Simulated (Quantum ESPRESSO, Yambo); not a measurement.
# SnS2 (1T monolayer): G0W0 with Yambo, start to end, part 2 of 2

Aim: the G0W0 gap of SnS2 (1T monolayer) on PBE, step by step.

Quantum ESPRESSO 7.5 and Yambo 5.3.0; PBE and many-body steps on it, plane waves. Known limits of the many-body steps: not at the basis limit; exchange with frozen shells missing; no spin-orbit coupling.

So far. Step 3 (Bands along the symmetry lines): The gap is 1.556 eV, −0.064 eV from the run before at this level. Step 4 (Empty states on the mesh, 6×6×1 mesh, 109 bands): On this mesh the gap is 1.555 eV.

## 5. Conversion and set-up

This step: Yambo 5.3.0; conversion and set-up on PBE, plane waves, norm-conserving pseudopotentials.

The states are converted to the many-body program's format and the q mesh is built.

On the command line:

```
$ (cd o/x.save; p2y > p2y.log; mv SAVE ../..); yambo > setup.log
```

The program printed:

```text
 Yambo, version 5.3.0

 [02] CORE Variables Setup
 =========================

  [02.01] Unit cells
  ==================

  Cell kind             :  HCP
  Atoms in the cell     :  Sn  S
  number of Sn atoms    :  1
  number of S  atoms    :  2

  List of atomic masses
  Mass of Sn    :  118.7100
  Mass of S     :  32.06000

  List of atomic coordinates    : [cc]
  Sn1       :   0.00000   0.00000  14.17295  order 1
  S1       : -0.16110E-09   4.0423       16.970      order 2
  S2       :   3.50073   2.02115  11.37565  order 3

  Alat factors          :   7.00147   6.06345  28.34589 [a.u.]
  Direct lattice volume :   1203.37    [a.u.]
  Direct lattice vectors:  A[ 1 ]  A[ 2 ]  A[ 3 ]
   A[ 1 ]:   1.0000     -0.62332E-10   0.0000      [iru]
    7.0015     -0.37795E-09   0.0000      [cc]
   A[ 2 ]: -0.500000  1.000000  0.000000  [iru]
  -3.500733  6.063447  0.000000  [cc]
   A[ 3 ]:  0.000000  0.000000  1.000000  [iru]
    0.00000   0.00000  28.34589  [cc]

  Recip. lattice volume :  0.206130 [a.u.]
  Recip. lattice vectors:  B[ 1 ]  B[ 2 ]  B[ 3 ]
   B[ 1 ]:  1.000000  0.500000  0.000000  [iku]
   0.897410  0.518120 -0.000000  [cc]
   B[ 2 ]:  0.62332E-10   1.0000       0.0000      [iku]
   0.55937E-10   1.0362      -0.0000      [cc]
   B[ 3 ]:  0.000000  0.000000  1.000000  [iku]
  -0.000000 -0.000000  0.221661  [cc]

  [02.02] Symmetries
  ==================

  Inversion symmetry    : yes
  Spatial inversion     : yes
  Inversion index       :   7
  K-space Time-reversal : no
  Magnetic symmetries   : no
  Group table correct   : yes
  Symmetries units      :  [cc]

   [S  1]:   1.0000      0.34850E-26   0.0000     -0.10928E-15   1.0000       0.0000       0.0000       0.0000       1.0000
   [S  2]:   1.0000     -0.10796E-09   0.0000     -0.93498E-10  -1.0000       0.0000       0.0000       0.0000      -1.0000
   [S  3]: -0.500000  0.866025  0.000000 -0.866025 -0.500000  0.000000  0.000000  0.000000  1.000000
[...]
[S 11]:  0.500000  0.866025  0.000000  0.866025 -0.500000  0.000000  0.000000  0.000000  1.000000
   [S 12]:  0.500000 -0.866025  0.000000 -0.866025 -0.500000  0.000000  0.000000  0.000000  1.000000

  [02.03] Reciprocal space
  ========================

  nG shells         :   3919
  nG charge         :   83179
  nG WFs            :  12783
  nC WFs            :  10455
  G-vecs. in first 80 shells:  [ Number ]
     1    3    5    7    9   15   27   29   41
    53   55   67   79   81   93   95  101  113
   125  137  149  151  163  175  181  193  205
[...]
787   811   823   835   847   871   873   885
  ...
  Shell energy in first 80 shells:  [ mHa ]
[...]
4583.28      4604.27      4642.68      4688.69      4815.10      4832.07      4856.64      4930.34      4962.05
    5053.17      5120.17      5148.32      5225.14      5330.55      5352.00      5446.24      5527.54      5685.21
[...]
K/Q-points units:
  rlu = crystal or reduced units; cc = cartesian coordinates; iku = interal k-units

  K [1]          [rlu]:  0.000000  0.000000  0.000000
         WF components:  10387
  K [2]          [rlu]:  0.37768E-26  0.16667       0.0000
         WF components:  10387
  K [3]          [rlu]:  0.75536E-26  0.33333       0.0000
         WF components:  10378
  K [4]          [rlu]:  0.52571E-26 -0.50000       0.0000
         WF components:  10420
  K [5]          [rlu]:  0.166667  0.166667  0.000000
         WF components:  10391
  K [6]          [rlu]:  0.166667  0.333333  0.000000
         WF components:  10418
  K [7]          [rlu]:  0.333333  0.333333  0.000000
         WF components:  10455

  [02.05] Energies & Occupations
  ==============================

  [X] === General ===
  [X] Electronic Temperature                        :  0.000000  0.000000 [eV K]
  [X] Bosonic    Temperature                        :  0.000000  0.000000 [eV K]
  [X] Finite Temperature mode                       : no
  [X] El. density                                   :  0.14580E+24 [cm-3]
  [X] Fermi Level                                   : -1.765328 [eV]

  [X] === Gaps and Widths ===
  [X] Conduction Band Min                           :  1.555296 [eV]
  [X] Valence Band Max                              :  0.000000 [eV]
  [X] Filled Bands                                  :  13
  [X] Empty Bands                                   :   14  109
  [X] Direct Gap                                    :  1.791881 [eV]
  [X] Direct Gap localized at k                     :   4
  [X] Indirect Gap                                  :  1.555296 [eV]
  [X] Indirect Gap between kpts                     :   2   4
  [X] Last valence band width                       :  0.561654 [eV]
  [X] 1st conduction band width                     :  1.274580 [eV]

  E @ K [1]:  [eV]
  -20.75898 -20.75898 -20.72374 -20.70143 -20.70143 -13.22933 -11.54301  -4.81017
[...]
occ @ K [1]
[...]
E @ K [2]:  [eV]
[...]
occ @ K [2]
[...]
E @ K [3]:  [eV]
[...]
occ @ K [3]
[...]
E @ K [4]:  [eV]
[...]
occ @ K [4]
[...]
E @ K [5]:  [eV]
[...]
occ @ K [5]
[...]
E @ K [6]:  [eV]
[...]
occ @ K [6]
[...]
E @ K [7]:  [eV]
[...]
occ @ K [7]
[...]
0.000000  0.000000  0.000000  0.000000  0.000000  0.000000  0.000000  0.000000
   0.000000  0.000000  0.000000  0.000000  0.000000  0.000000  0.000000  0.000000

 [03] Transferred momenta grid and indexing
 ==========================================

 IBZ Q-points                                      :   7
 BZ  Q-points                                      :   36

 K/Q-points units:
 rlu = crystal or reduced units; cc = cartesian coordinates; iku = interal k-units

 Q [1]          [rlu]:  0.000000  0.000000  0.000000
 Q [2]          [rlu]: -0.21031E-16  0.16667       0.0000
 Q [3]          [rlu]: -0.42063E-16  0.33333       0.0000
 Q [4]          [rlu]:  0.63094E-16 -0.50000       0.0000
 Q [5]          [rlu]:  0.166667  0.166667  0.000000
 Q [6]          [rlu]:  0.166667  0.333333  0.000000
 Q [7]          [rlu]:  0.333333  0.333333  0.000000

  [03.01] X indexes
  =================

   [03.01.01] Sigma indexes
   ========================

 [06] Game Over & Game summary
```

Hardware: 1 MPI rank of Arm Neoverse V1, shared host.

## 6. Screening and self-energy, 6×6×1 mesh, 109 bands, screening to 129.3 eV

G0W0 replaces the xc potential by the self-energy, built once from these orbitals. Only a window of levels is corrected, while the sums run over the empty bands that the input names.

This step: G0W0 on PBE, plane waves, norm-conserving pseudopotentials.

gw1.in

```
HF_and_locXC
gw0
dyson
ppa
em1d
rim_cut
rim_w
RandQpts= 3000000
RandGvec= 100 RL
CUTGeo= "slab z"
RandGvecW= 9 RL
EXXRLvcs= 64 Ry
VXCRLvcs= 256 Ry
Chimod= "HARTREE"
% BndsRnXp
 1 | 109 |
%
NGsBlkXp= 9.5 Ry
% LongDrXp
 1 | 1 | 0 |
%
% GbndRnge
 1 | 109 |
%
DysSolver= "n"
ExtendOut
PPAPntXp= 27.21138 eV
% QPkrange
 2 | 2 | 12 | 15 |
 4 | 4 | 12 | 15 |
 1 | 1 | 12 | 15 |
%
```

On the command line:

```
$ OMP_NUM_THREADS=1 mpirun -n 4 yambo -F gw1.in -J gw1 -C gw1 > gw1.log
```

The program printed:

```text
 Yambo, version 5.3.0

 [02] CORE Variables Setup
 =========================

  [... cell, symmetries and grids as in the set-up ...]

  [02.05] Energies & Occupations
  ==============================

  [X] === General ===
  [X] Electronic Temperature                        :  0.000000  0.000000 [eV K]
  [X] Bosonic    Temperature                        :  0.000000  0.000000 [eV K]
  [X] Finite Temperature mode                       : no
  [X] El. density                                   :  0.14580E+24 [cm-3]
  [X] Fermi Level                                   : -1.765328 [eV]

  [X] === Gaps and Widths ===
  [X] Conduction Band Min                           :  1.555296 [eV]
  [X] Valence Band Max                              :  0.000000 [eV]
  [X] Filled Bands                                  :  13
  [X] Empty Bands                                   :   14  109
  [X] Direct Gap                                    :  1.791881 [eV]
  [X] Direct Gap localized at k                     :   4
  [X] Indirect Gap                                  :  1.555296 [eV]
  [X] Indirect Gap between kpts                     :   2   4
  [X] Last valence band width                       :  0.561654 [eV]
  [X] 1st conduction band width                     :  1.274580 [eV]

 [03] Transferred momenta grid and indexing
 ==========================================

 IBZ Q-points                                      :   7
 BZ  Q-points                                      :   36

 K/Q-points units:
 rlu = crystal or reduced units; cc = cartesian coordinates; iku = interal k-units

 Q [1]          [rlu]:  0.000000  0.000000  0.000000
 Q [2]          [rlu]: -0.21031E-16  0.16667       0.0000
 Q [3]          [rlu]: -0.42063E-16  0.33333       0.0000
 Q [4]          [rlu]:  0.63094E-16 -0.50000       0.0000
 Q [5]          [rlu]:  0.166667  0.166667  0.000000
 Q [6]          [rlu]:  0.166667  0.333333  0.000000
 Q [7]          [rlu]:  0.333333  0.333333  0.000000

 [04] Coloumb potential Random Integration (RIM)
 ===============================================

 Performing RIM of v_slab

  [04.01] RIM initialization
  ==========================

  * Diagonal components only detected *

  8 x (sBL volume)        :  0.045807 [a.u.]
  sBZ random points       :  3000000
  Points outside the sBZ  :  24000829
  RL volume               :  0.206130 [a.u.]
  Integrated volume       :  0.206123 [a.u.]

  [04.02] RIM integrals
  =====================

  Gamma point sphere radius             :  0.040552 [a.u.]
  Points outside the sphere             :  2398884
  [Int_sBZ(q=0) 1/q^2]*(Vol_sBZ)^(-1/3) =:  7.515208
                                 should be <:  7.795600

  Summary of Coulomb integrals for non-metallic bands |Q|[au] RIM/Bare

  Q [1] 0.100000E-4 0.964032 * Q [2] 0.172707 1.010411
  Q [5] 0.299137 1.028083 * Q [3] 0.345413 1.025717
  Q [6] 0.456939 1.018228 * Q [4] 0.518120 1.014889
  Q [7] 0.598273 1.011400
  Non-periodic chartesian directions : none
  Optical renormalization            :  28.34589 [au]
  Polarizability dimension           : length

 [05] Coloumb potential CutOffslab
 =================================

 Cut directionsZ
 Slab Cutoff:Z
 Symmetry test passed : yes

 [06] Dipoles
 ============

  [06.01] Setup: observables and procedures
  =========================================

  [WARNING] [x,Vnl] slows the Dipoles computation. To neglect it rename the ns.kb_pp file

 [07] Dynamic Dielectric Matrix (PPA)
 ====================================

 [WR./gw1//ndb.pp]---------------------------------------------------------------
  Brillouin Zone Q/K grids (IBZ/BZ)                :    7   36    7   36
  RL vectors                                       :  12797 [WF]
  Coulomb cutoff potential                         : slab z
  Electronic Temperature                           :  0.000000 [K]
  Bosonic    Temperature                           :  0.000000 [K]
  PPA    diel. fun.  energies                      : Perdew, Burke & Ernzerhof(X)+Perdew, Burke & Ernzerhof(C)
  wavefunctions                                    : Perdew, Burke & Ernzerhof(X)+Perdew, Burke & Ernzerhof(C)
  Global Gauge                                     : length
  X matrix size                                    :   677
  X band range                                     :    1  109
  X e/h energy range                               : -1.000000 -1.000000 [eV]
  X Time ordering                                  : R
  X Hxc Kernel                                     : HARTREE
  X Drude frequency                                :  0.000000  0.000000
  X poles                                          :  100.0000 [o/o]
  RL vectors in the sum                            :  12797
  [r,Vnl] included                                 : yes
  Field direction                                  :  0.707107E-5  0.707107E-5   0.00000
  BZ energy Double Grid                            : no
  BZ energy DbGd points                            : 0
  BZ Q point size factor                           : -1.000000
  X Optical Averaged directions                    : none

 [08] Local Exchange-Correlation + Non-Local Fock
 ================================================

 [VXC] Plane waves :   83179
 [EXS] Plane waves :  10399

 QP @ state[ 1 ] K range:  1  2
 QP @ state[ 1 ] b range:  12  15
 QP @ state[ 2 ] K range:   4   4
 QP @ state[ 2 ] b range:  12  15

 [xc] Functional : Perdew, Burke & Ernzerhof(X)+Perdew, Burke & Ernzerhof(C)
 [xc] LIBXC used to calculate xc functional
  PP Number of Atomic Species                      :  2
  NLCC RL compoments                               :   83179
  PP Number of Atomic Species                      :  2
  NLCC RL compoments                               :   83179

 [xc] E_xc :  -12.74476 [Ha]
      E_xc :  -25.48952 [Ry]

  Local XC kind (lXC) : Perdew, Burke & Ernzerhof(X)+Perdew, Burke & Ernzerhof(C)
  Non-Local XC kind (nlXC) : Hartree-Fock

  Corrections @ K [1] :  [eV]
 <12|nlXC|12> = -15.72379  0.39738E-17 <12|lXC|12> = -13.41674  0.18882E-15
 <13|nlXC|13> = -15.72379  0.48302E-17 <13|lXC|13> = -13.41674 -0.59005E-17
 <14|nlXC|14> = -9.005564  0.14214E-17 <14|lXC|14> = -12.30816  0.18882E-15
 <15|nlXC|15> = -6.773494  0.21487E-17 <15|lXC|15> = -10.52249 -0.30125E-30

  Corrections @ K [2] :  [eV]
 <12|nlXC|12> = -15.62689 -0.10111E-16 <12|lXC|12> = -12.33538 -0.47204E-16
 <13|nlXC|13> = -15.77385 -0.38961E-17 <13|lXC|13> = -13.39550  0.61956E-16
 <14|nlXC|14> = -9.546377 -0.91750E-18 <14|lXC|14> = -13.10703  0.29639E-27
 <15|nlXC|15> = -6.624992 -0.36793E-17 <15|lXC|15> = -10.48068  0.27595E-25

  Corrections @ K [4] :  [eV]
 <12|nlXC|12> = -15.69259  0.21035E-16 <12|lXC|12> = -12.70784 -0.47204E-16
 <13|nlXC|13> = -15.71428  0.78425E-18 <13|lXC|13> = -13.21024 -0.14161E-15
 <14|nlXC|14> = -8.752733  0.15340E-17 <14|lXC|14> = -11.98997 -0.23602E-16
 <15|nlXC|15> = -6.437175 -0.16072E-17 <15|lXC|15> = -10.43920 -0.59005E-17

 [09] Dyson equation: Newton solver
 ==================================

  [09.01] RIM-W interpolation
  ===========================

  [WARNING] RIM-W works only for 2D semiconductors with slab cutoff
  Found compatible q grid: 2D
  q_min[ 1 ]:  0.16667      0.18708E-11   0.0000     [rlu]
   0.166667  0.083333  0.000000 [iku]
  q_min[ 2 ]:  0.21031E-16  0.16667       0.0000     [rlu]
   0.10389E-10  0.16667       0.0000     [iku]
  G-vectors :   9
  G-vectors loaded:   63
  Number of interpolated frequencies:  2

  Evaluating coefficients q = 0
  Evaluating coefficients q = 0

  [09.02] RIM-W integrals
  =======================

  8 x (sBL volume)        :  0.045807 [a.u.]
  sBZ random points       :  3000000
  Points outside the sBZ  :  24000829
  RL volume               :  0.206130 [a.u.]
  Integrated volume       :  0.206123 [a.u.]

  [09.03] RIM integrals
  =====================

  Comparison between head Wc = W - v averages: < Wc > [au] RIM-W/RIM

   < -Wc [Q = 1] > 0.287912E-1 0.271234E-4 * < -Wc [Q = 2] > 0.005050 0.004873
   < -Wc [Q = 3] > 0.960438E-3 0.942746E-3 * < -Wc [Q = 4] > 0.332119E-3 0.328484E-3
   < -Wc [Q = 5] > 0.001389 0.001360 * < -Wc [Q = 6] > 0.470863E-3 0.466112E-3
   < -Wc [Q = 7] > 0.229406E-3 0.228219E-3

  Comparison between head Wc = W - v averages: < Wc > [au] RIM-W/RIM

   < -Wc [G = 1,G`=0] > 0.287912E-1 0.271234E-4 * < -Wc [G = 2,G`=0] >-0.001886 0.000000
   < -Wc [G = 3,G`=0] >-0.001886 0.000000 * < -Wc [G = 4,G`=0] > 0.749702E-5  0.00000
   < -Wc [G = 5,G`=0] > 0.748016E-5  0.00000 * < -Wc [G = 6,G`=0] > 0.135992E-3  0.00000
   < -Wc [G = 7,G`=0] > 0.136010E-3  0.00000 * < -Wc [G = 8,G`=0] >-0.290692E-4  0.00000
   < -Wc [G = 9,G`=0] >-0.290705E-4  0.00000

 [10] G0W0 (W PPA)
 =================

 [  GW  ] Bands range     :    1  109
 [GW/PPA] G damping       :  0.100000 [eV]

 QP @ state[ 1 ] K range:  1  2
 QP @ state[ 1 ] b range:  12  15
 QP @ state[ 2 ] K range:   4   4
 QP @ state[ 2 ] b range:  12  15

  Sc/G bands                                       :    1  109
  Sc/G damping                                     :  0.100000 ev
  Sc bands terminator                              : no
  Sx RL components                                 :  10399

  QP @ state[ 1 ] K range                          :  1  2
  QP @ state[ 1 ] b range                          :  12  15
  QP @ state[ 2 ] K range                          :   4   4
  QP @ state[ 2 ] b range                          :  12  15
  GF energies kind                                 : Perdew, Burke & Ernzerhof(X)+Perdew, Burke & Ernzerhof(C)
  GF WF`s kind                                     : Perdew, Burke & Ernzerhof(X)+Perdew, Burke & Ernzerhof(C)
  Xs energies kind                                 : Perdew, Burke & Ernzerhof(X)+Perdew, Burke & Ernzerhof(C)
  Xs WF`s kind                                     : Perdew, Burke & Ernzerhof(X)+Perdew, Burke & Ernzerhof(C)

 [14] Game Over & Game summary
```

This step gave:

| Item | Value |
| --- | --- |
| G0W0 gap on the points computed | 2.866 eV |
| starting gap on the mesh | 1.555 eV |
| k of the valence top | 0, 0.1667, 0 |
| k of the conduction bottom | 0, -0.5, 0 |
| least direct G0W0 gap on the computed points | 3.129 eV |
| Z at the valence top | 0.7547 |
| Z at the conduction bottom | 0.7812 |

The gap on the mesh goes from 1.56 eV to 2.87 eV, a correction of +1.31 eV. The start differs from the 1.62 eV found before because the two sample other k points.

Limits: finite bands, cutoff and mesh; exchange with frozen shells missing; no spin-orbit coupling. v1 is the top filled band, c1 the lowest empty one. Levels before and after the correction, in eV, zero at the valence-band top of each column:

|  | conduction bottom | valence top |
| --- | --- | --- |
| Kohn-Sham | 1.56 | 0.00 |
| G0W0 | 2.87 | 0.00 |

|  | level | energy (eV) |
| --- | --- | --- |
| Kohn-Sham | (0 0.167 0) v2 | -0.611 |
| Kohn-Sham | (0 0.167 0) v1 | 0.000 |
| Kohn-Sham | (0 0.167 0) c1 | 2.830 |
| Kohn-Sham | (0 0.167 0) c2 | 4.631 |
| Kohn-Sham | (0 -0.5 0) v2 | -0.432 |
| Kohn-Sham | (0 -0.5 0) v1 | -0.237 |
| Kohn-Sham | (0 -0.5 0) c1 | 1.555 |
| Kohn-Sham | (0 -0.5 0) c2 | 4.801 |
| G0W0 | (0 0.167 0) v2 | -0.924 |
| G0W0 | (0 0.167 0) v1 | 0.000 |
| G0W0 | (0 0.167 0) c1 | 4.217 |
| G0W0 | (0 0.167 0) c2 | 5.753 |
| G0W0 | (0 -0.5 0) v2 | -0.608 |
| G0W0 | (0 -0.5 0) v1 | -0.263 |
| G0W0 | (0 -0.5 0) c1 | 2.866 |
| G0W0 | (0 -0.5 0) c2 | 5.990 |

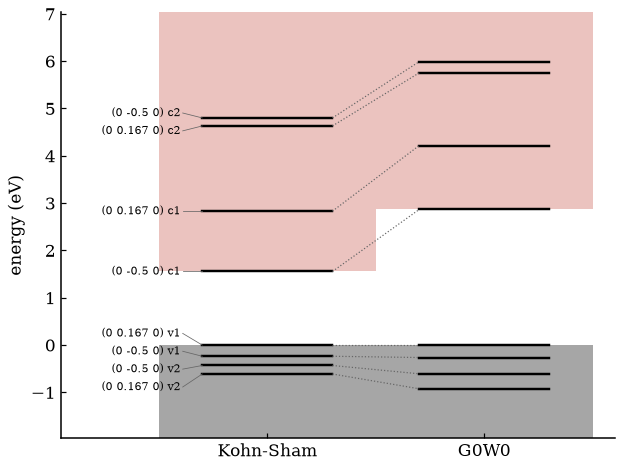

Levels before and after the correction. Shaded: valence and conduction bands.

## 7. Where the time went

Times are wall times on the hardware named with each run, good to a factor of about two.

| step | time | memory (GiB) |
| --- | --- | --- |
| ground state | 15 s | 0.44 |
| bands along the symmetry lines | 9.9 s | 0.35 |
| empty states on the mesh | 24 s | 0.66 |

## 8. What came out

```yaml
pbe_gap: 1.56 eV, indirect
g0w0_gap_on_the_mesh: 2.87 eV
gw_settings: 6×6×1 mesh, 109 bands, screening to 129.3 eV, Godby-Needs plasmon pole
known_limits: not at the basis limit; exchange with frozen shells missing; no spin-orbit coupling
```

What this shows: G0W0 moves the gap on the mesh from 1.56 eV to 2.87 eV (+1.31 eV), with Z of 0.75 and 0.78 at the edges. Only 3 of the mesh's irreducible points were corrected, so a valley elsewhere could overtake. The dearest step here is «screening and self-energy». Bands and cutoff are finite, so the gap is not at the basis limit. The miss can reach some tenths of an eV and take either sign; the mesh is an error of its own. In the G0W0 run levels were corrected at 3 k points alone, so a gap called «on the mesh» is the least over those, and an edge elsewhere would be missed. The norm-conserving file of at least one element keeps a d shell over frozen s and p shells of the same row. Exchange with those shells is missing from the self-energy, an error of 0.3 to 0.9 eV in cases checked, whose sign depends on which edge lies on those atoms. The many-body steps are scalar-relativistic: spin-orbit coupling is not in them.

[Paths, hosts, dates, memory and timing lines, banners, echoed tables and standing remarks are left out of the program output.]

[Logs are printed without paths, hosts, clocks, repeated set-up lines and the standing remarks that a program may print on its own settings, such as how far it seeks lower states.]

[Runs of the session that timed out or met a known fault of the program may be left out.]

[Hosts, paths, dates, database ids (printed as entryN), source tags and the programs' standing remarks are cut or masked in the printed files.]
